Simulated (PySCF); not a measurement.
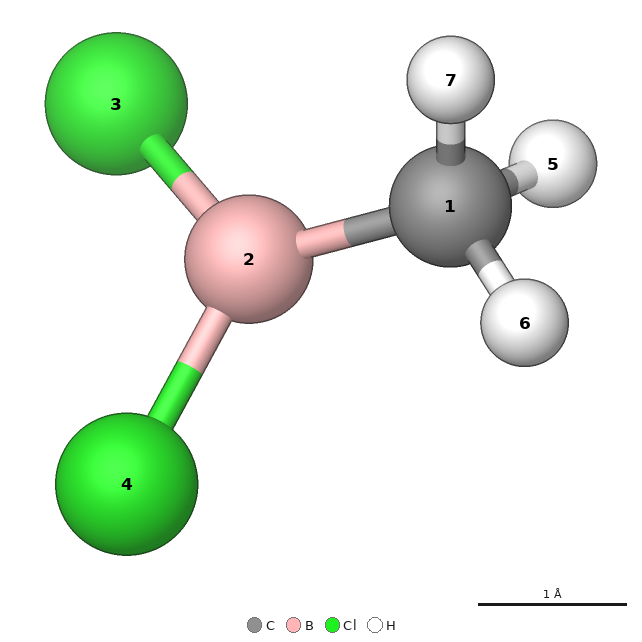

Geometry: a frame of a GFN2-xTB molecular-dynamics simulation, not a minimum.

Q: Describe the coordination of atom 2.

A: B2 has 3 neighbours (C1 at 1.58, Cl3 at 1.75, Cl4 at 1.76 Å); the arrangement is trigonal planar.

Q: What is the geometry at C1?

A: C1 has 4 neighbours (B2 at 1.58, H5 at 1.10, H6 at 1.09, H7 at 1.06 Å); the arrangement is tetrahedral.

Cost: the PBE0/pcSseg-1 NMR shielding run behind this (7 atoms in its input) took 11 s of wall time on one thread (processor not recorded).
